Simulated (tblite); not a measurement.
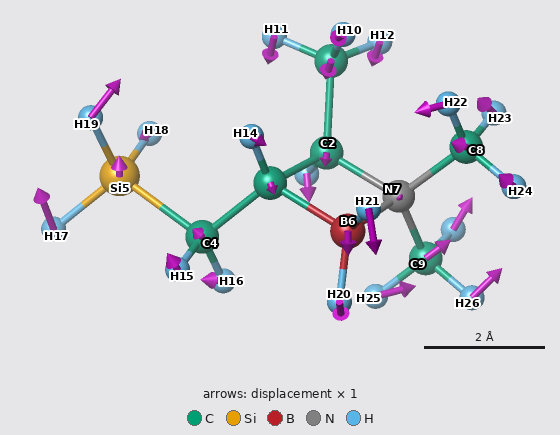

This is a relaxation of C6H18BNSi. The starting structure is drawn; purple arrows show the displacements, at their true length. The two geometries are superimposed by the best rigid fit.

The picture is a ball-and-stick view, seen face on.

Computed with GFN2-xTB geometry optimisation, gas phase in tblite 0.8.0. 

### Atoms of which element are displaced furthest, and by how much?

Hydrogen: up to 0.96 Å, against 0.53 Å for carbon.

### Describe the change and its energy.

An H atom moves most after the best rigid fit: 0.96 Å. By element the largest moves are H 0.96 Å, C 0.53 Å, B 0.43 Å, Si 0.39 Å, N 0.09 Å. Some distances before and after: B–N 1.549 → 1.664 Å, C–H 1.132 → 1.094 Å, C–N 1.484 → 1.454 Å, B–C 1.614 → 1.640 Å. Among the angles between lasting bonds that change: C–B–H 111.6° → 119.2°, C–C–C 112.7° → 119.5°, B–N–C 112.5° → 118.7°. Among other motions, torsion angles change about C–N by about 25°, C–C by about 20°. Over 159 geometry steps the energy falls by 55.5 kJ/mol.

Time and hardware: the GFN2-xTB geometry optimisation behind this (27 atoms in its input) took 2.9 s of wall time on one thread of Arm Neoverse N1, with a peak memory of 0.18 GiB. The host was shared, so the time is rough.
